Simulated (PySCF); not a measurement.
# C2H8AsB (SMILES C=C[BH2-][AsH3+]): levels of theory compared

Aim: a comparison of 4 runs (HF/STO-3G, B3LYP/6-31G*, PBE0/def2-SVP, wB97X/def2-SVP) of C2H8AsB. The job is set up through a Python script.

Program for the calculation: PySCF 2.14.0.

## Step 1: The system as given

C2H8AsB: 12 atoms, total charge 0, spin state singlet. As SMILES, `C=C[BH2-][AsH3+]`. Geometry: a GFN2-xTB relaxation, a rough one for these elements and not checked as a minimum. This is one conformer, not always the lowest.

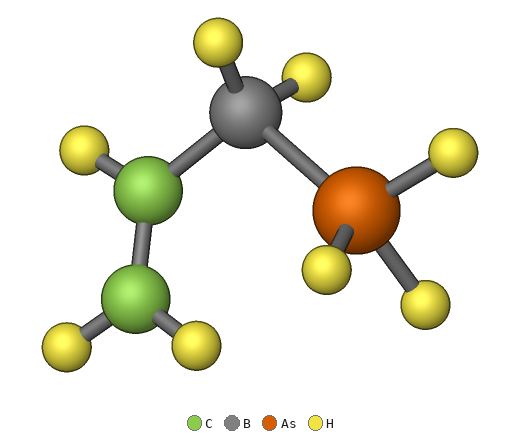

The structure, seen from a chosen angle (carbon green, boron grey, arsenic orange, hydrogen yellow).

## Step 2: Energy and gradient at HF/STO-3G (run 1)

input.xyz reads:

```xyz
12

C     -1.374100     0.747980    -0.934520
C     -0.188890     1.279050    -0.676100
B      1.009510     0.617850     0.128620
As     0.396600    -1.305670     0.782660
H     -2.148190     1.257870    -1.488290
H     -1.628860    -0.257200    -0.590520
H     -0.011910     2.282100    -1.055370
H      1.279990     1.148520     1.163680
H      1.976000     0.355840    -0.522520
H      0.061420    -2.454110    -0.102560
H     -0.735740    -1.580870     1.708280
H      1.364180    -2.091350     1.586650
```

input.py reads:

```python
import pyscf.grad
from pyscf import gto, scf

mol = gto.Mole()
mol.atom = 'input.xyz'
mol.basis = 'sto-3g'
mol.charge = 0
mol.spin = 0
mol.max_memory = 1860
mol.verbose = 3
mol.build()

myscf = scf.RHF(mol)
myscf.conv_tol = 1e-10
myscf.kernel()
if not myscf.converged:
    myscf = myscf.newton().run(myscf.mo_coeff, myscf.mo_occ)

etot = myscf.e_tot
print('Final energy', etot)
grad = myscf.Gradients().kernel()
myscf.analyze()
```

The run is started by

```bash
OMP_NUM_THREADS=1 python input.py
```

Log:

```text
converged SCF energy = -2313.05596030892
Final energy -2313.0559603089227
--------------- RHF gradients ---------------
         x                y                z
0 C    -0.0175213151    -0.0009220736    -0.0067999805
1 C     0.0215282878     0.0107330890     0.0041104539
2 B    -0.0259054957    -0.0138816903    -0.0038625723
3 As     0.0117824809     0.0622055737    -0.0247016743
4 H     0.0007161446     0.0005256295     0.0002731089
5 H     0.0021205039    -0.0112092185     0.0057384749
6 H    -0.0009423623    -0.0000786561    -0.0004789910
7 H     0.0046738522     0.0081597299     0.0178403864
8 H     0.0164533520    -0.0052180443    -0.0106723140
9 H    -0.0053064491    -0.0198367002     0.0006683552
10 H    -0.0094303008    -0.0153358448     0.0097920451
11 H     0.0018313015    -0.0151417943     0.0080927076
----------------------------------------------
**** MO energy ****
MO #1   energy= -427.716773917531  occ= 2
MO #2   energy= -54.5868064389691  occ= 2
MO #3   energy= -49.4851640105331  occ= 2
MO #4   energy= -49.4851544411424  occ= 2
MO #5   energy= -49.4842020209902  occ= 2
MO #6   energy= -10.962246546845   occ= 2
MO #7   energy= -10.9579705833884  occ= 2
MO #8   energy= -7.44014571148693  occ= 2
MO #9   energy= -7.32102795147161  occ= 2
MO #10  energy= -5.37801335816082  occ= 2
MO #11  energy= -5.37788767493927  occ= 2
MO #12  energy= -5.37521614766036  occ= 2
MO #13  energy= -1.25732442059413  occ= 2
MO #14  energy= -1.25729620349454  occ= 2
MO #15  energy= -1.25368542956783  occ= 2
MO #16  energy= -1.25361170595916  occ= 2
MO #17  energy= -1.25159896450963  occ= 2
MO #18  energy= -0.943492403099815 occ= 2
MO #19  energy= -0.837796685148305 occ= 2
MO #20  energy= -0.710964579996974 occ= 2
MO #21  energy= -0.617621443240794 occ= 2
MO #22  energy= -0.550174328230654 occ= 2
MO #23  energy= -0.519145150829702 occ= 2
MO #24  energy= -0.509397296861954 occ= 2
MO #25  energy= -0.46219364487275  occ= 2
MO #26  energy= -0.404124696504342 occ= 2
MO #27  energy= -0.369986014888292 occ= 2
MO #28  energy= -0.363139607477836 occ= 2
MO #29  energy= -0.270117894051424 occ= 2
MO #30  energy= 0.351236277031222  occ= 0
MO #31  energy= 0.356948623863074  occ= 0
MO #32  energy= 0.362893799234735  occ= 0
MO #33  energy= 0.428001501310723  occ= 0
MO #34  energy= 0.589105452240081  occ= 0
MO #35  energy= 0.680883641817513  occ= 0
MO #36  energy= 0.733291973249883  occ= 0
MO #37  energy= 0.768328836741974  occ= 0
MO #38  energy= 0.828469409722665  occ= 0
MO #39  energy= 0.833924166142657  occ= 0
MO #40  energy= 0.975304138549517  occ= 0
MO #41  energy= 1.08054977932943   occ= 0
 ** Mulliken atomic charges  **
charge of    0C =     -0.13333
charge of    1C =     -0.06193
charge of    2B =     -0.12777
charge of    3As =      0.62606
charge of    4H =      0.01887
charge of    5H =     -0.00543
charge of    6H =      0.02336
charge of    7H =     -0.08450
charge of    8H =     -0.08438
charge of    9H =     -0.05565
charge of   10H =     -0.05553
charge of   11H =     -0.05977
Dipole moment(X, Y, Z, Debye): -0.64482, -4.38899,  1.81674
```

Run time: 3.9 s. Hardware: 1 thread of Intel Xeon at 2.70GHz, shared host; peak memory 0.12 GiB.

## Step 3: Energy and forces at B3LYP/6-31G(d) (Cartesian functions) (run 2)

geometry.xyz reads:

```xyz
12
C2H8AsB
C     -1.374100     0.747980    -0.934520
C     -0.188890     1.279050    -0.676100
B      1.009510     0.617850     0.128620
As     0.396600    -1.305670     0.782660
H     -2.148190     1.257870    -1.488290
H     -1.628860    -0.257200    -0.590520
H     -0.011910     2.282100    -1.055370
H      1.279990     1.148520     1.163680
H      1.976000     0.355840    -0.522520
H      0.061420    -2.454110    -0.102560
H     -0.735740    -1.580870     1.708280
H      1.364180    -2.091350     1.586650
```

input.py reads:

```python
import pyscf.grad
from pyscf import gto, dft

mol = gto.M(
    atom='geometry.xyz',
    verbose=4,
    cart=True,
    max_memory=1860,
    basis='6-31g*',
)

ks = dft.RKS(mol)
ks.xc = 'b3lyp'
ks.grids.level = 5
ks.conv_tol = 1e-10
ks.kernel()
if not ks.converged:
    ks = ks.newton().run(ks.mo_coeff, ks.mo_occ)

energy = ks.e_tot
print('E(%s) = %.9f' % ('B3LYP', energy))
grad = ks.Gradients().kernel()
dip = ks.dip_moment()
pop, q = ks.mulliken_pop()
```

The run is started by

```bash
OMP_NUM_THREADS=1 python input.py
```

Log:

```text
PySCF version 2.14.0

[... 81 lines left out ...]
converged SCF energy = -2341.44570041513
[... 13 lines left out ...]
Dipole moment(X, Y, Z, Debye): -0.62505, -2.99805,  1.16708
[... 109 lines left out ...]
charge of   11H =      0.08336
```

It took 53 s on 1 thread of Intel Xeon at 2.70GHz, shared host; peak memory 0.95 GiB.

Run 3 isn't shown in full; the table further down has it.

## Step 4: Energy and forces at wB97X/def2-SVP (run 4)

job.py reads:

```python
# C=C[BH2-][AsH3+]
import pyscf.grad
from pyscf import gto, dft

mol = gto.M(
    atom='''
C     -2.596673     1.413477    -1.765987
C     -0.356950     2.417054    -1.277644
B      1.907697     1.167567     0.243057
As     0.749465    -2.467359     1.479013
H     -4.059491     2.377030    -2.812460
H     -3.078099    -0.486038    -1.115921
H     -0.022507     4.312544    -1.994360
H      2.418831     2.170388     2.199036
H      3.734099     0.672440    -0.987420
H      0.116067    -4.637596    -0.193810
H     -1.390347    -2.987411     3.228181
H      2.577927    -3.952079     2.998334
''',
    basis='def2-svp',
    verbose=4,
    max_memory=1860,
    unit='bohr',
)

calc0 = dft.RKS(mol)
calc0.xc = 'wb97x'
calc0.conv_tol = 1e-10
calc0.grids.level = 5
calc0.kernel()
if not calc0.converged:
    calc0 = calc0.newton().run(calc0.mo_coeff, calc0.mo_occ)

energy = calc0.e_tot
print('E = %.10f Eh' % energy)
grad = calc0.Gradients().kernel()
calc0.analyze()
```

The run is started by

```bash
OMP_NUM_THREADS=1 python job.py
```

Log:

```text
PySCF version 2.14.0

[... 81 lines left out ...]
converged SCF energy = -2341.34278971245
[... 30 lines left out ...]
MO #9   energy= -6.8040917181044   occ= 2
[... 14 lines left out ...]
MO #24  energy= -0.514665942199907 occ= 2
[... 14 lines left out ...]
MO #39  energy= 0.27032898473654   occ= 0
[... 14 lines left out ...]
MO #54  energy= 0.638157082487924  occ= 0
[... 14 lines left out ...]
MO #69  energy= 1.08694166919482   occ= 0
[... 14 lines left out ...]
MO #84  energy= 1.79943861013712   occ= 0
[... 14 lines left out ...]
MO #99  energy= 2.32822025888908   occ= 0
[... 14 lines left out ...]
MO #114 energy= 3.39076869517914   occ= 0
[... 129 lines left out ...]
Dipole moment(X, Y, Z, Debye): -0.66507, -3.19982,  1.24658
```

Run time: 2.1 min. Hardware: 1 thread of Intel Xeon at 2.70GHz, shared host; peak memory 1.2 GiB.

## Step 5: The series

```
run                               level  Cartesian functions  integration grid   energy (Eh)  dipole moment (D)  HOMO energy (eV)  LUMO energy (eV)  wall time
  1                           HF/STO-3G                   no                 –  -2313.055960               4.79             -7.35              9.56      3.9 s
  2  B3LYP/6-31G* (Cartesian functions)                  yes                 5  -2341.445700               3.28             -6.38              0.32       53 s
  3                       PBE0/def2-SVP                   no                 5  -2340.923347               3.44             -6.86              0.23       70 s
  4                      wB97X/def2-SVP                   no                 5  -2341.342790               3.50             -9.22              2.41    2.1 min
```

## Step 6: What came out

| quantity | value |
| --- | --- |
| run 4: total energy | -2341.34279 Eh |
| run 4: dipole moment | 3.50 D |
| run 4: HOMO energy | -9.22 eV |
| run 4: LUMO energy | 2.41 eV |
| run 4: HOMO–LUMO gap | 11.63 eV |
| run 4: largest force on an atom | 0.690 eV/Å |

The dipole moment (its size) runs from 3.28 D (B3LYP/6-31G*) to 4.79 D (HF/STO-3G). The two ends differ in method and basis. The HOMO–LUMO gap runs from 6.69 eV (B3LYP/6-31G*) to 16.91 eV (HF/STO-3G). Totals of different functionals can't be ranked against each other. In run 1 the basis is minimal, so the values are rough. All runs together took 4.2 min, the longest 2.1 min.
